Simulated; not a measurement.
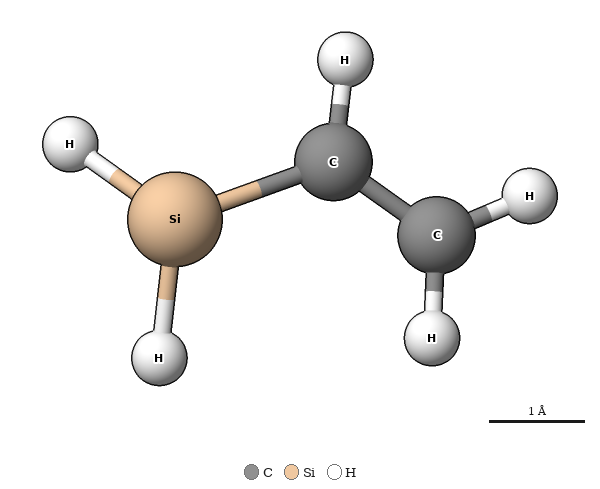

Figure 1. The input geometry (ball-and-stick view, seen on its broad side). Bond lengths as drawn: C–C 1.35 Å, C–H 1.10 Å, C–Si 1.85 Å and H–Si 1.49 Å.

## Single-point calculation, with input and output: C2H5Si

- system: C2H5Si, multiplicity 2, SMILES C=C[SiH2]
- method: PBE0/def2-TZVP, UKS, dispersion D4

The geometry was optimised with PBE0/def2-SVP.

**Input**
```yaml
crystal:
  periodic: [false, false, false]
  atoms:
    - {symbol: C, position_ang: [-0.411730, 0.943654, -0.886221]}
    - {symbol: C, position_ang: [-0.358431, 0.343780, 0.318375]}
    - {symbol: Si, position_ang: [0.890324, -0.924174, 0.807766]}
    - {symbol: H, position_ang: [0.270797, 0.672112, -1.699415]}
    - {symbol: H, position_ang: [-1.142822, 1.727888, -1.110404]}
    - {symbol: H, position_ang: [-1.066233, 0.676856, 1.089335]}
    - {symbol: H, position_ang: [1.539279, -1.578741, -0.369123]}
    - {symbol: H, position_ang: [0.370916, -1.918575, 1.793888]}
basis:
  gaussian:
    orbitals: def2-TZVP
hamiltonian:
  xc: pbe0
  dispersion: d4
magnetization:
  spin_polarized: true
  initial_magnetization: 1
```

Hardware: 1 thread of Intel Xeon @ 2.50GHz (Skylake/Cascade Lake), 32 GiB of memory available, shared host.

Command:
```bash
dft run job.yaml --threads 1 --pin off --max-ram 3480MiB --events-out events.jsonl --progress --plain --runs-dir runs
```

**Output**
```
Functional definition: PBE0
  name "PBE0"
  parameter a = 0.25
  parameter kappa = 0.804
  parameter beta = 0.06672455060314922
  exchange = (1 - a)*pbe_x(kappa = kappa, mu = beta*pi^2/3) + a*exact_x
  correlation = pbe_c(beta = beta)
848 factors; their error is unknown
mean field evaluation 1: about -10015.1667 eV, gradient 4.3e1 eV
mean field evaluation 2: about -9983.7843 eV, gradient 7.8e1 eV
mean field evaluation 4: about -10025.7178 eV, gradient 4.9e0 eV
mean field evaluation 8: about -10025.9035 eV, gradient 2.6e-1 eV
mean field evaluation 16: about -10025.9321 eV, gradient 8.8e-4 eV
mean field -10025.93206297 eV, -368.4462074934 hartree, gradient 4.2e-5 eV, S^2 0.764754; 0 other end points of the search recorded, 0 dependent functions left out
reference -10025.93209293 eV, -368.4462085944 hartree; 16, 15 occupied and 113, 114 virtual orbitals, 848 factors
Total energy: -10026.04949696 eV, -368.4505231130 hartree
```

**Summary**

| quantity | value |
| --- | --- |
| outcome | converged |
| total energy | −368.450523 hartree |
| SCF energy | −368.446209 hartree |
| dispersion energy | −0.004315 hartree |
| basis functions | 129 |
| ⟨S²⟩ | 0.765 |
| SCF solution under orbital rotations | stable |
| wall time | 5.1 s |
| peak memory | 0.26 GiB |
